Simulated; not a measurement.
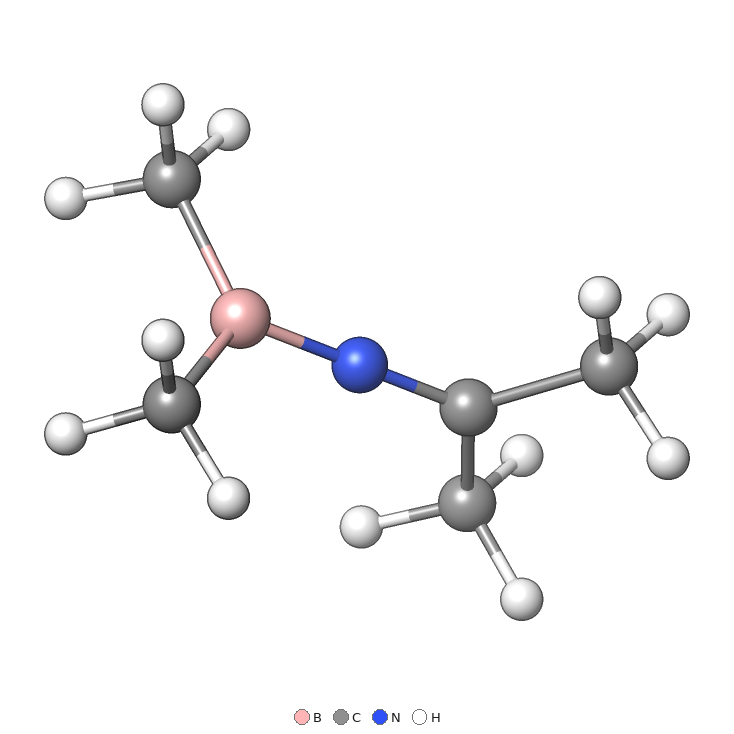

Rendered structure (ball-and-stick style). Every bond is drawn as one stick, whatever its order.

Question: Count the atoms of each element.

Answer: C5H12BN, 19 atoms: 5 carbon, 12 hydrogen, 1 boron and 1 nitrogen.

Question: Give the symmetry (Schoenflies symbol).

Answer: C2v.

Question: Count the bonded pairs by element.

Answer: 12 C–H, 2 C–C, 2 C–B, 1 B–N, 1 C–N. Sticks follow a distance rule.

The parts below concern this one geometry. Atoms keep their numbers from picture to picture. The geometry was computed by an optimisation with PBE0-D4/def2-TZVP. No frequency run is at hand to confirm it as a minimum.

**Geometry**

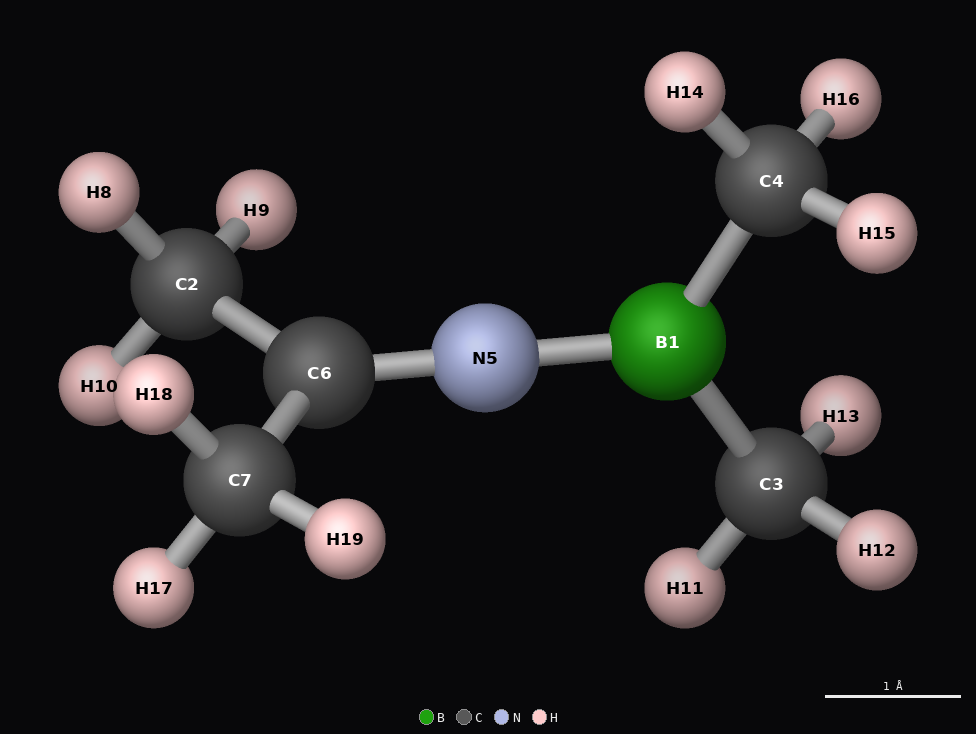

The atoms are numbered. No frequency run is at hand to confirm it as a minimum.

What are the angles C3–B1–C4, C3–B1–N5, B1–C3–H11, B1–C3–H12, B1–N5–C6, C2–C6–C7, C2–C6–N5, C6–C2–H8, C6–C2–H9?

| angle | degrees |
| --- | --- |
| C3–B1–C4 | 120.7 |
| C3–B1–N5 | 119.7 |
| B1–C3–H11 | 113.8 |
| B1–C3–H12 | 110.3 |
| B1–N5–C6 | 179.9 |
| C2–C6–C7 | 116.0 |
| C2–C6–N5 | 122.0 |
| C6–C2–H8 | 110.3 |
| C6–C2–H9 | 110.8 |

**Dipole moment**

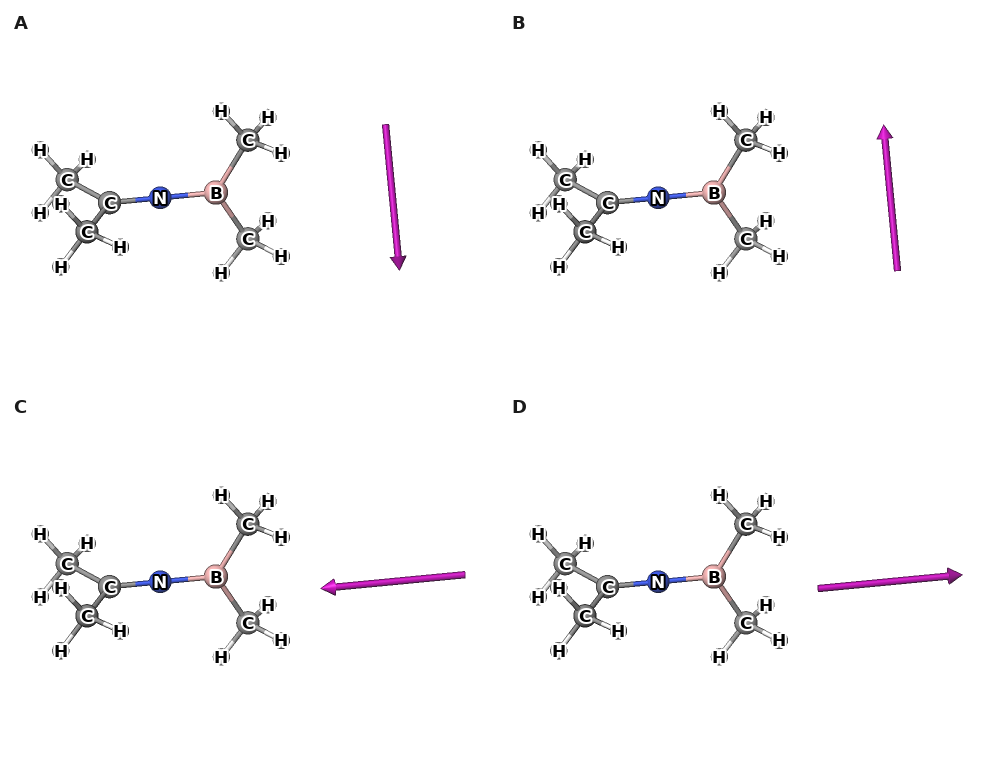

The same molecule four times, each with an arrow. No frequency run is at hand to confirm it as a minimum. Method: RKS PBE0-D4/def2-TZVP.

Question: Which arrow points along the dipole moment, from the negative to the positive end?

Answer: C. The dipole moment is 2.33 D.

**Electronic properties**

No frequency run is at hand to confirm it as a minimum. Level of theory: RKS PBE0-D4/def2-TZVPP.

Question: Give the HOMO energy (Kohn–Sham orbital) at this level.

Answer: −7.05 eV.

Question: Give the HOMO–LUMO gap at this level.

Answer: 7.07 eV.

Question: Estimate the dispersion correction.

Answer: −31.0 kJ/mol.

**Charges**

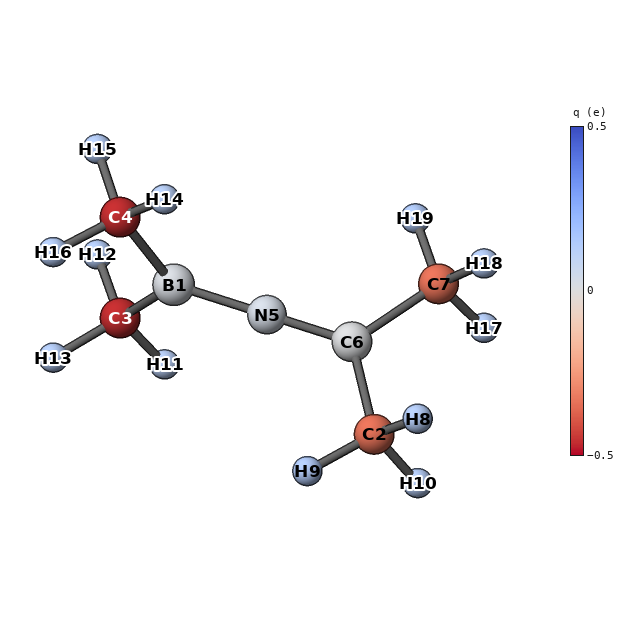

Atoms are coloured by their Mulliken charges. No frequency run is at hand to confirm it as a minimum. Properties computed with RKS PBE0-D4/def2-TZVP.

List the Mulliken charges.

```json
{"atom": "B1", "value (e)": "0.02"}
{"atom": "C2", "value (e)": "−0.33"}
{"atom": "C3", "value (e)": "−0.46"}
{"atom": "C4", "value (e)": "−0.46"}
{"atom": "N5", "value (e)": "0.03"}
{"atom": "C6", "value (e)": "0.01"}
{"atom": "C7", "value (e)": "−0.33"}
{"atom": "H8", "value (e)": "0.13"}
{"atom": "H9", "value (e)": "0.14"}
{"atom": "H10", "value (e)": "0.13"}
{"atom": "H11", "value (e)": "0.12"}
{"atom": "H12", "value (e)": "0.13"}
{"atom": "H13", "value (e)": "0.13"}
{"atom": "H14", "value (e)": "0.12"}
{"atom": "H15", "value (e)": "0.13"}
{"atom": "H16", "value (e)": "0.13"}
{"atom": "H17", "value (e)": "0.13"}
{"atom": "H18", "value (e)": "0.13"}
{"atom": "H19", "value (e)": "0.14"}
```

Mulliken values depend strongly on the basis set and can even reverse the polarity of a bond.

Wall-clock times with 19 atoms in the input: PBE0-D4/def2-TZVPP, 4.5 s; PBE0-D4/def2-TZVP, 47 s. They ran on one NVIDIA H100 GPU, with 4 threads of AMD EPYC 7R13. Launch command: `dft run in.yaml --threads 4 --pin off --events-out ev --progress --plain --max-ram 46080MiB --backend cuda --devices 0, --max-vram 37GiB`. Each time covers all that its run computed. The hosts and some GPUs were shared, and the program was a development build.
